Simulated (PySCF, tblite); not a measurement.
# C3H2O: changes of charge, part 2 of 3

tblite 0.8.0 and PySCF 2.14.0. Atoms count from 0.

## 7. Single point (C₃H₂O+ (doublet)): wB97X-D3(BJ)/ma-def2-TZVP

Geometry: PBE0-D3(BJ)/def2-SVP, that of another charge or spin state.

The job: settings as JSON, then the geometry in Å.

```
{"job": {"kind": "sp", "xc": "wB97X", "basis": "ma-def2-TZVP", "d3": "d3bj", "grid": 2}, "charge": 1, "multiplicity": 2}
C     -1.076262    -0.080058    -0.045839
C      0.240689    -0.179916     0.010084
C      1.498119     0.098326     0.046996
O      2.658860     0.241807     0.086441
H     -1.590129     0.890644    -0.107519
H     -1.725374    -0.966544    -0.032983
```

Log:

```text
final grid: 55576 points
cycle   1  E = -190.4278745047  dE = -2.806e-02  |g| = 1.968e-01  |ddm| = 5.100e-01
cycle   2  E = -190.4314409214  dE = -3.566e-03  |g| = 1.740e-01  |ddm| = 3.222e-01
cycle   3  E = -190.4461108746  dE = -1.467e-02  |g| = 2.536e-02  |ddm| = 1.331e-01
cycle   4  E = -190.4464844900  dE = -3.736e-04  |g| = 1.126e-02  |ddm| = 2.645e-02
cycle   5  E = -190.4466246682  dE = -1.402e-04  |g| = 8.419e-03  |ddm| = 1.592e-02
cycle   6  E = -190.4467273817  dE = -1.027e-04  |g| = 3.399e-03  |ddm| = 1.476e-02
cycle   7  E = -190.4467612430  dE = -3.386e-05  |g| = 2.157e-03  |ddm| = 8.307e-03
cycle   8  E = -190.4467855511  dE = -2.431e-05  |g| = 1.273e-03  |ddm| = 8.423e-03
cycle   9  E = -190.4467986580  dE = -1.311e-05  |g| = 7.226e-04  |ddm| = 5.674e-03
cycle  10  E = -190.4468040164  dE = -5.358e-06  |g| = 2.945e-04  |ddm| = 4.893e-03
cycle  11  E = -190.4468046432  dE = -6.268e-07  |g| = 1.259e-04  |ddm| = 1.664e-03
cycle  12  E = -190.4468047197  dE = -7.649e-08  |g| = 6.965e-05  |ddm| = 5.524e-04
cycle  13  E = -190.4468047353  dE = -1.558e-08  |g| = 3.899e-05  |ddm| = 2.272e-04
cycle  14  E = -190.4468047391  dE = -3.862e-09  |g| = 1.848e-05  |ddm| = 1.276e-04
converged SCF energy = -190.4468047391
```

It took 8.1 s on 1 thread of Arm Neoverse V1, shared host; peak memory 0.57 GiB.

## 8. Relaxing the molecule with GFN2-xTB

This step treats C₃H₂O+ (doublet), labelled `[CH2][C+]=C=O` (the label fixes atoms and charge, not where charge and spin sit).

The job: settings as JSON, then the geometry in Å.

```
{"job": {"kind": "relax", "xc": "GFN2-xTB", "basis": "xTB"}, "charge": 1, "multiplicity": 2}
C     -1.060000    -0.086200    -0.051100
C      0.230000    -0.171300    -0.012900
C      1.515600     0.090700     0.050200
O      2.656400     0.256400     0.065800
H     -1.593400     0.886800    -0.096200
H     -1.736400    -0.968300    -0.041800
```

Log:

```text
step      E/eV     max force
  0    -296.43289    2.416
  1    -296.31121    7.612
  2    -296.47310    0.414
  3    -296.47899    0.345
  4    -296.48568    0.292
  5    -296.48696    0.291
  6    -296.48932    0.185
  7    -296.49531    0.194
  8    -296.49678    0.183
  9    -296.50487    0.294
 10    -296.50874    0.248
 11    -296.51215    0.127
 12    -296.51314    0.108
 13    -296.51414    0.092
 14    -296.51466    0.061
 15    -296.51484    0.034
 16    -296.51491    0.032
 17    -296.51496    0.023
 18    -296.51500    0.014
 19    -296.51502    0.005
```

The steps of the relaxation: (the energy doesn't fall at every step)

```tsv
step	energy from step 0 (eV)	largest force (eV/Å)
0	0.0000	2.4164
1	0.1217	7.6122
2	-0.0402	0.4137
3	-0.0461	0.3448
4	-0.0528	0.2917
5	-0.0541	0.2914
6	-0.0564	0.1852
7	-0.0624	0.1936
8	-0.0639	0.1833
9	-0.0720	0.2937
10	-0.0759	0.2478
11	-0.0793	0.1271
12	-0.0803	0.1078
13	-0.0813	0.0919
14	-0.0818	0.0615
15	-0.0820	0.0337
16	-0.0820	0.0324
17	-0.0821	0.0233
18	-0.0821	0.0136
19	-0.0821	0.0051
```

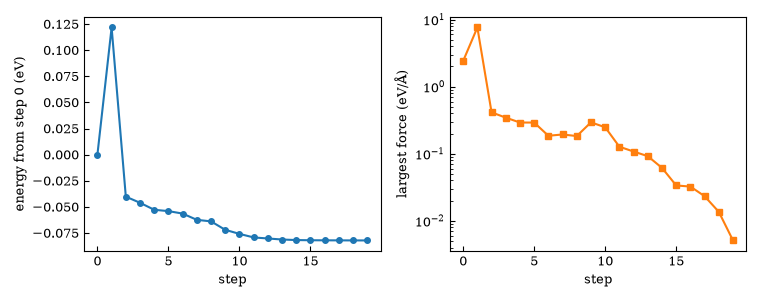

Energy and force, step by step.

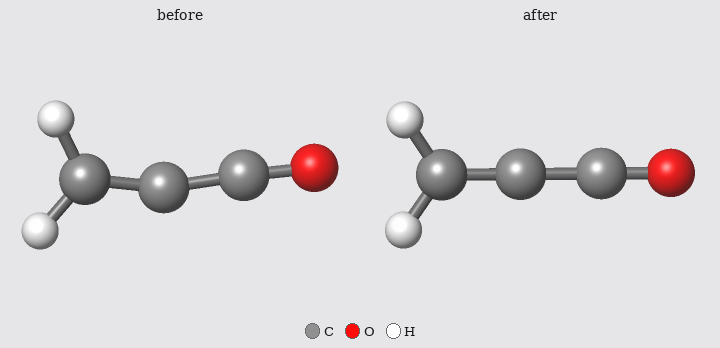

Before and after, at one scale.

Distances of close pairs at the start and the end, largest changes first:

```tsv
bond	before (Å)	after (Å)	change (Å)
C2–O3	1.153	1.131	-0.022
C0–H5	1.112	1.095	-0.016
C0–H4	1.111	1.095	-0.015
C0–C1	1.293	1.283	-0.010
C1–C2	1.314	1.315	+0.001
```

The end geometry stands in the next job.

## 9. Harmonic vibrations with GFN2-xTB

The job: settings as JSON, then the geometry in Å.

```
{"job": {"kind": "ir", "xc": "GFN2-xTB", "basis": "xTB"}, "charge": 1, "multiplicity": 2}
C     -1.061018    -0.051839    -0.049717
C      0.219756     0.011092    -0.006131
C      1.532309     0.077509     0.037347
O      2.661279     0.134859     0.074125
H     -1.713636     0.826466    -0.100413
H     -1.626543    -0.989847    -0.041180
```

Log:

```text
mode    cm-1     km/mol
  1     210.7      6.34
  2     227.9      1.44
  3     432.6     20.70
  4     574.8     13.57
  5     784.6     37.11
  6     884.4     99.60
  7     931.4      4.27
  8    1199.0    157.06
  9    1877.9     19.81
 10    2319.7    724.81
 11    2861.3    168.77
 12    2902.9    184.21
ZPE 90.959  H(298)-E 105.396  G(298)-E 23.856 kJ/mol  S 273.48 J/(mol K)
```

Which atoms move in the most intense modes:

```tsv
cm⁻¹	km/mol	atoms
433	20.7	C2 70 %, C1 15 %, O3 14 %
785	37.1	H5 35 %, H4 35 %, C0 21 %
884	99.6	H5 38 %, H4 38 %, C0 23 %
1199	157.1	H5 42 %, H4 42 %, C0 12 %
1878	19.8	C1 56 %, C0 26 %, O3 12 %
2320	724.8	C2 63 %, O3 23 %, C1 13 %
2861	168.8	H4 46 %, H5 44 %
2903	184.2	H5 48 %, H4 46 %
```

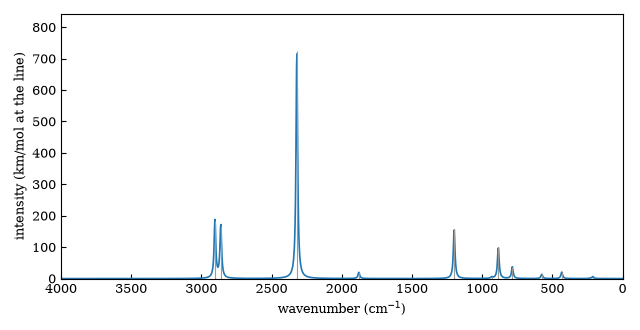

The infrared spectrum from these modes, unscaled. Lines are broadened to a width of 14 cm⁻¹ (Lorentzian).

## 10. Geometry optimisation at PBE0-D3(BJ)/def2-SVP

This step treats C₃H₂O+ (doublet), labelled `[CH2][C+]=C=O` (the label fixes atoms and charge, not where charge and spin sit).

The job, as its differences from that of step 9:

```diff
@@ -1,2 +1,2 @@
-{"job": {"kind": "ir", "xc": "GFN2-xTB", "basis": "xTB"}, "charge": 1, "multiplicity": 2}
+{"job": {"xc": "PBE0", "basis": "def2-SVP", "d3": "d3bj", "grid": 1, "kind": "geom"}, "charge": 1, "multiplicity": 2}
 C     -1.061018    -0.051839    -0.049717
```

Log:

```text
step   0  E = -189.96593009  max force = 0.031070
step   1  E = -189.96748036  max force = 0.001286
step   2  E = -189.96751658  max force = 0.000264
step   3  E = -189.96751663  max force = 0.000029
optimisation converged
```

It took 6.2 s on 1 thread of Arm Neoverse V1, shared host.

Along the way:

```tsv
step	energy from step 0 (eV)	largest force component (eV/Å)
0	0.0000	1.5977
1	-0.0422	0.0661
2	-0.0432	0.0136
3	-0.0432	0.0015
```

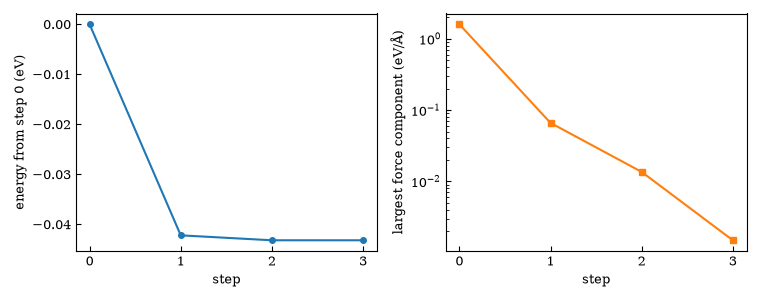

Energy and largest force along the relaxation.

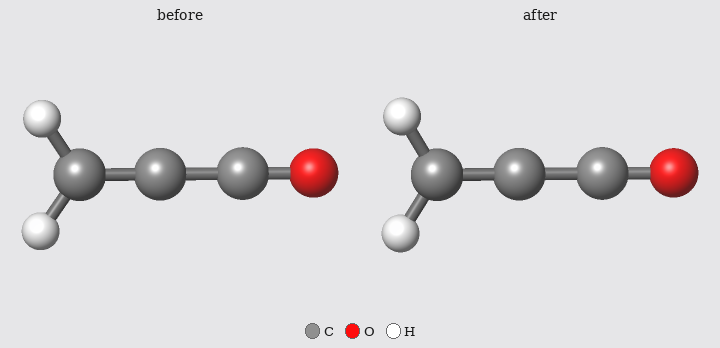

Before and after, at one scale.

Distances of close pairs at the start and the end, largest changes first:

```tsv
bond	before (Å)	after (Å)	change (Å)
C0–C1	1.283	1.308	+0.025
C0–H5	1.095	1.105	+0.009
C0–H4	1.095	1.105	+0.009
C1–C2	1.315	1.323	+0.008
C2–O3	1.131	1.138	+0.007
```

The end geometry stands in the next job.

```tsv
at the end point	value
point group (found at 0.08 Å tolerance)	C2v
rotational constants (GHz, main isotopes)	280.3, 4.147, 4.086
⟨S²⟩	0.766
```

## 11. Harmonic vibrations (C₃H₂O+ (doublet), [CH2][C+]=C=O): PBE0-D3(BJ)/def2-SVP

The job: settings as JSON, then the geometry in Å.

```
{"job": {"xc": "PBE0", "basis": "def2-SVP", "d3": "d3bj", "grid": 2, "kind": "hessian"}, "charge": 1, "multiplicity": 2}
C     -1.089887    -0.053908    -0.052508
C      0.216060     0.011383    -0.006782
C      1.536640     0.079311     0.039449
O      2.672394     0.137308     0.079195
H     -1.705430     0.861946    -0.102453
H     -1.613587    -1.026399    -0.042393
```

Log:

```text
coarse grid: 5584 points
cycle   1  E = -189.8289774379  dE =  1.013e+00  |g| = 4.640e-01  |ddm| = 2.197e+00
cycle   2  E = -189.3053430918  dE =  5.236e-01  |g| = 1.241e+00  |ddm| = 1.111e+00
cycle   3  E = -189.9268303542  dE = -6.215e-01  |g| = 9.100e-02  |ddm| = 8.416e-01
cycle   4  E = -189.9293342996  dE = -2.504e-03  |g| = 6.601e-02  |ddm| = 1.471e-01
cycle   5  E = -189.9318657881  dE = -2.531e-03  |g| = 1.956e-02  |ddm| = 7.173e-02
cycle   6  E = -189.9321028211  dE = -2.370e-04  |g| = 7.084e-03  |ddm| = 2.107e-02
cycle   7  E = -189.9321713913  dE = -6.857e-05  |g| = 3.776e-03  |ddm| = 1.235e-02
cycle   8  E = -189.9322096684  dE = -3.828e-05  |g| = 1.582e-03  |ddm| = 1.111e-02
cycle   9  E = -189.9322231670  dE = -1.350e-05  |g| = 7.169e-04  |ddm| = 8.147e-03
cycle  10  E = -189.9322267662  dE = -3.599e-06  |g| = 2.926e-04  |ddm| = 5.035e-03
final grid: 55576 points
cycle  11  E = -189.9675002582  dE =  8.875e-06  |g| = 7.829e-03  |ddm| = 1.636e-02
cycle  12  E = -189.9673805413  dE =  1.197e-04  |g| = 1.886e-02  |ddm| = 1.744e-02
cycle  13  E = -189.9675254471  dE = -1.449e-04  |g| = 5.989e-04  |ddm| = 1.277e-02
cycle  14  E = -189.9675256188  dE = -1.717e-07  |g| = 2.395e-04  |ddm| = 6.772e-04
cycle  15  E = -189.9675256787  dE = -5.986e-08  |g| = 1.173e-04  |ddm| = 3.448e-04
cycle  16  E = -189.9675257254  dE = -4.675e-08  |g| = 6.771e-05  |ddm| = 3.805e-04
cycle  17  E = -189.9675257502  dE = -2.481e-08  |g| = 3.977e-05  |ddm| = 4.023e-04
cycle  18  E = -189.9675257544  dE = -4.192e-09  |g| = 1.639e-05  |ddm| = 1.683e-04
cycle  19  E = -189.9675257551  dE = -6.120e-10  |g| = 3.752e-06  |ddm| = 6.727e-05
cycle  20  E = -189.9675257551  dE = -4.371e-11  |g| = 1.278e-06  |ddm| = 1.733e-05
converged SCF energy = -189.9675257551

mode    cm-1
  1     133.8
  2     211.9
  3     438.3
  4     609.7
  5     865.4
  6     905.4
  7    1007.9
  8    1346.0
  9    1847.4
 10    2333.2
 11    3072.8
 12    3176.3
ZPE 95.391  H(298)-E 110.042  G(298)-E 27.492 kJ/mol  S 276.88 J/(mol K)
```

Wall time 42 s (1 thread of Arm Neoverse V1, shared host); peak memory 1 GiB.

Zero-point energy 95.39 kJ/mol (xTB gave 90.96).

## 12. Single point (C3H2O): wB97X-D3(BJ)/ma-def2-TZVP

Geometry: PBE0-D3(BJ)/def2-SVP, that of another charge or spin state.

The job: settings as JSON, then the geometry in Å.

```
{"job": {"kind": "sp", "xc": "wB97X", "basis": "ma-def2-TZVP", "d3": "d3bj", "grid": 2}, "charge": 0, "multiplicity": 1}
C     -1.089887    -0.053908    -0.052508
C      0.216060     0.011383    -0.006782
C      1.536640     0.079311     0.039449
O      2.672394     0.137308     0.079195
H     -1.705430     0.861946    -0.102453
H     -1.613587    -1.026399    -0.042393
```

Log:

```text
coarse grid: 5584 points
cycle   1  E = -190.6944345864  dE =  7.700e-01  |g| = 6.528e-01  |ddm| = 2.587e+00
cycle   2  E = -190.6325022972  dE =  6.193e-02  |g| = 9.414e-01  |ddm| = 1.002e+00
cycle   3  E = -190.7822873385  dE = -1.498e-01  |g| = 8.041e-02  |ddm| = 5.610e-01
cycle   4  E = -190.7835478598  dE = -1.261e-03  |g| = 3.804e-02  |ddm| = 1.260e-01
cycle   5  E = -190.7839449025  dE = -3.970e-04  |g| = 6.372e-03  |ddm| = 6.358e-02
cycle   6  E = -190.7839684276  dE = -2.353e-05  |g| = 2.580e-03  |ddm| = 1.446e-02
cycle   7  E = -190.7839728365  dE = -4.409e-06  |g| = 1.454e-03  |ddm| = 5.146e-03
final grid: 55576 points
cycle   8  E = -190.7789944607  dE = -2.061e-05  |g| = 4.753e-03  |ddm| = 1.120e-01
cycle   9  E = -190.7789915529  dE =  2.908e-06  |g| = 6.480e-03  |ddm| = 8.053e-03
cycle  10  E = -190.7789983444  dE = -6.792e-06  |g| = 3.531e-04  |ddm| = 3.440e-03
cycle  11  E = -190.7789983984  dE = -5.396e-08  |g| = 2.256e-04  |ddm| = 5.831e-04
cycle  12  E = -190.7789984215  dE = -2.315e-08  |g| = 7.622e-05  |ddm| = 3.697e-04
cycle  13  E = -190.7789984276  dE = -6.114e-09  |g| = 3.031e-05  |ddm| = 2.267e-04
converged SCF energy = -190.7789984276
```

Run time: 3 s. Hardware: 1 thread of Arm Neoverse V1, shared host; peak memory 0.55 GiB.

## 13. Single point (C₃H₂O+ (doublet), [CH2][C+]=C=O): wB97X-D3(BJ)/ma-def2-TZVP

Geometry: PBE0-D3(BJ)/def2-SVP.

The job: settings as JSON, then the geometry in Å.

```
{"job": {"kind": "sp", "xc": "wB97X", "basis": "ma-def2-TZVP", "d3": "d3bj", "grid": 2}, "charge": 1, "multiplicity": 2}
C     -1.089887    -0.053908    -0.052508
C      0.216060     0.011383    -0.006782
C      1.536640     0.079311     0.039449
O      2.672394     0.137308     0.079195
H     -1.705430     0.861946    -0.102453
H     -1.613587    -1.026399    -0.042393
```

Log:

```text
final grid: 55576 points
cycle   1  E = -190.4335884242  dE = -2.723e-02  |g| = 1.939e-01  |ddm| = 4.371e-01
cycle   2  E = -190.4364192750  dE = -2.831e-03  |g| = 1.766e-01  |ddm| = 3.398e-01
cycle   3  E = -190.4512770515  dE = -1.486e-02  |g| = 3.362e-02  |ddm| = 1.451e-01
cycle   4  E = -190.4517284068  dE = -4.514e-04  |g| = 1.348e-02  |ddm| = 2.850e-02
cycle   5  E = -190.4518727827  dE = -1.444e-04  |g| = 6.457e-03  |ddm| = 1.327e-02
cycle   6  E = -190.4519666563  dE = -9.387e-05  |g| = 3.001e-03  |ddm| = 1.517e-02
cycle   7  E = -190.4519931461  dE = -2.649e-05  |g| = 1.867e-03  |ddm| = 6.380e-03
cycle   8  E = -190.4520108829  dE = -1.774e-05  |g| = 1.080e-03  |ddm| = 6.109e-03
cycle   9  E = -190.4520198614  dE = -8.979e-06  |g| = 5.886e-04  |ddm| = 4.627e-03
cycle  10  E = -190.4520231244  dE = -3.263e-06  |g| = 2.084e-04  |ddm| = 3.813e-03
cycle  11  E = -190.4520233973  dE = -2.729e-07  |g| = 7.619e-05  |ddm| = 1.103e-03
cycle  12  E = -190.4520234178  dE = -2.055e-08  |g| = 5.040e-05  |ddm| = 2.639e-04
cycle  13  E = -190.4520234221  dE = -4.266e-09  |g| = 2.322e-05  |ddm| = 9.332e-05
converged SCF energy = -190.4520234221
```

It took 8.3 s on 1 thread of Arm Neoverse V1, shared host; peak memory 0.57 GiB.

(Part 2 of 3 ends here.)
